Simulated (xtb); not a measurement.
# CH5AlBN (SMILES [BH2][Al]1[CH2][NH]1): GFN1-xTB (ddCOSMO octanol)

Aim: a geometry optimisation of CH5AlBN. 

The results are computed with xtb 6.7.1.

5 further runs of the same task are left out: 2 that didn't finish, 3 set aside as unsound or not needed.

**1. The structure to begin with**

The species is CH5AlBN (9 atoms), meant as a singlet with charge 0. As SMILES, `[BH2][Al]1[CH2][NH]1`. All atoms were displaced at random from a relaxed shape. The run starts from this shape.

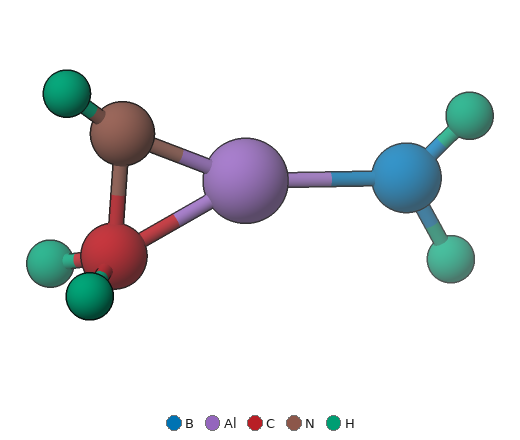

Viewed from a chosen angle; boron blue, aluminium purple, carbon red, nitrogen brown, hydrogen teal.

**2. A geometry optimisation at GFN1-xTB (ddCOSMO octanol)**

mol.json

```json
{"schema_name": "qcschema_molecule", "schema_version": 2, "symbols": ["B", "Al", "C", "N", "H", "H", "H", "H", "H"], "geometry": [-1.73262185, 3.23294345, -2.49801574, -0.41786569, 0.47027724, -0.09830544, 1.59990828, -2.42909553, 0.59337211, 0.13232996, -1.11651633, 2.7195729, -1.42857437, 3.06501672, -4.85239906, -2.7295223, 5.02038437, -2.17857265, 0.95125979, -4.26115289, 0.62480582, 3.61236833, -2.48356311, 1.09435741, 0.38473312, -1.53345039, 4.47843927], "molecular_charge": 0, "molecular_multiplicity": 1}
```

Run with:

```sh
$ xtb mol.json --cosmo octanol --opt loose --gfn1 -P 1 > mol.out
```

Standard output:

```text
* xtb version 6.7.1
[...]
      * Solvation model:               COSMO
        Solvent                        octanol
[...]
        Solvent mass                       1.3023E+02 g/mol
[...]
          :  # basis functions                  32          :
[...]
          :  # electrons                        20          :
[...]
          :  Hamiltonian                  GFN1-xTB          :
[...]
          :  net charge                          0          :
          :  unpaired electrons                  0          :
[...]
   *** convergence criteria satisfied after 23 iterations ***
[...]
   *** GEOMETRY OPTIMIZATION CONVERGED AFTER 40 ITERATIONS ***
[...]
   *** convergence criteria satisfied after 3 iterations ***
[...]
         ::                     SUMMARY                     ::
         :::::::::::::::::::::::::::::::::::::::::::::::::::::
         :: total energy             -10.619594622692 Eh    ::
         :: total w/o Gsasa/hb       -10.605294913100 Eh    ::
         :: gradient norm              0.002278450891 Eh/a0 ::
         :: HOMO-LUMO gap              1.418481371495 eV    ::
         ::.................................................::
         :: SCC energy               -10.726947002181 Eh    ::
         :: -> electrostatic           0.030161115352 Eh    ::
         :: -> Gsolv                  -0.026754051708 Eh    ::
         ::    -> Gelec               -0.012454342116 Eh    ::
         ::    -> Gsasa               -0.014299709591 Eh    ::
         ::    -> Ghb                  0.000000000000 Eh    ::
         ::    -> Gshift               0.000000000000 Eh    ::
         :: repulsion energy           0.109855277833 Eh    ::
         :: dispersion energy         -0.002502898344 Eh    ::
         :: halogen bond corr.         0.000000000000 Eh    ::
[...]
        10        2.0000           -0.3557560              -9.6806 (HOMO)
        11                         -0.3036278              -8.2621 (LUMO)
[...]
     #   Z sym  total        # sym  WBO       # sym  WBO       # sym  WBO
 ---------------------------------------------------------------------------
     1   5 B    2.780 --     2 Al   1.202     5 H    0.806     6 H    0.723
     2  13 Al   2.096 --     1 B    1.202     4 N    0.402     6 H    0.261
                             5 H    0.173
     3   6 C    3.938 --     4 N    1.924     8 H    0.972     7 H    0.967
     4   7 N    3.293 --     3 C    1.924     9 H    0.923     2 Al   0.402
     5   1 H    0.985 --     1 B    0.806     2 Al   0.173
     6   1 H    0.992 --     1 B    0.723     2 Al   0.261
     7   1 H    1.000 --     3 C    0.967
     8   1 H    1.004 --     3 C    0.972
     9   1 H    0.950 --     4 N    0.923
 ---------------------------------------------------------------------------
[...]
          | TOTAL ENERGY              -10.619594622692 Eh   |
          | GRADIENT NORM               0.002278450891 Eh/α |
          | HOMO-LUMO GAP               1.418481371495 eV   |
           -------------------------------------------------
[...]
```

Standard error:

```text
normal termination of xtb
```

Run time: 2.8 s. Hardware: 1 thread of Intel Xeon Platinum 8488C (Sapphire Rapids), shared host.

Steps, from the record of the run:

```
step  energy from the first frame kept (eV)
   0                                 0.0000
   2                                -0.5732
   4                                -0.6426
   6                                -0.7295
   8                                -0.8039
  10                                -0.8286
  12                                -0.8618
  14                                -0.8836
  16                                -0.9517
  18                                -1.1194
  20                                -1.4681
  22                                -1.8697
  24                                -2.0259
  26                                -2.0771
  28                                -2.0888
  30                                -2.0964
  32                                -2.1026
  34                                -2.1063
  36                                -2.1106
  38                                -2.1126
  39                                -2.1132
```

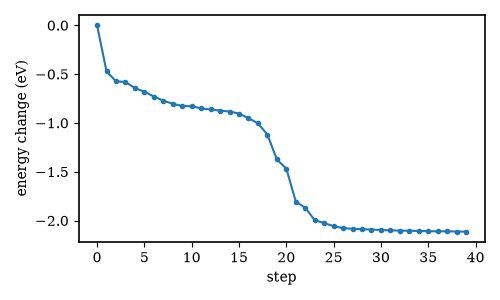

Energy along the run.

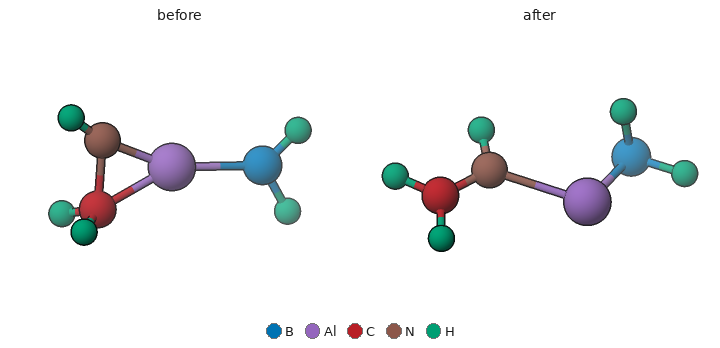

Before and after, at one scale.

After the run. Bond lengths: B1–Al2 2.016 Å, Al2–N4 2.260 Å, C3–N4 1.270 Å, B1–H5 1.303 Å, B1–H6 1.345 Å, C3–H7 1.091 Å, C3–H8 1.085 Å, N4–H9 1.024 Å. Angles: B1–Al2–N4 103.9°, Al2–N4–C3 130.1°, Al2–B1–H5 92.4°, Al2–B1–H6 79.2°, Al2–N4–H9 118.0°, C3–N4–H9 111.8°, N4–C3–H7 122.9°, N4–C3–H8 120.6°, H5–B1–H6 95.5°, H7–C3–H8 116.5°.

**3. What came out**

At GFN1-xTB (ddCOSMO octanol):

| quantity | value |
| --- | --- |
| total energy at the end | -10.61959 Eh |
| dipole moment | 9.22 D |
| HOMO energy | -9.68 eV |
| LUMO energy | -8.26 eV |
| HOMO–LUMO gap | 1.42 eV |
| dispersion energy | -6.57 kJ/mol |
| solvent term in the energy | -70.2 kJ/mol |

In words: At the final geometry: Bond lengths: B1–Al2 2.016 Å, Al2–N4 2.260 Å, C3–N4 1.270 Å, B1–H5 1.303 Å, B1–H6 1.345 Å, C3–H7 1.091 Å, C3–H8 1.085 Å, N4–H9 1.024 Å. Angles: B1–Al2–N4 103.9°, Al2–N4–C3 130.1°, Al2–B1–H5 92.4°, Al2–B1–H6 79.2°, Al2–N4–H9 118.0°, C3–N4–H9 111.8°, N4–C3–H7 122.9°, N4–C3–H8 120.6°, H5–B1–H6 95.5°, H7–C3–H8 116.5°. The optimisation took 40 steps and changed the energy by -2.113 eV. Bonds broke or formed on the way. Mulliken charges run from -0.30 on N4 to +0.24 on H9.
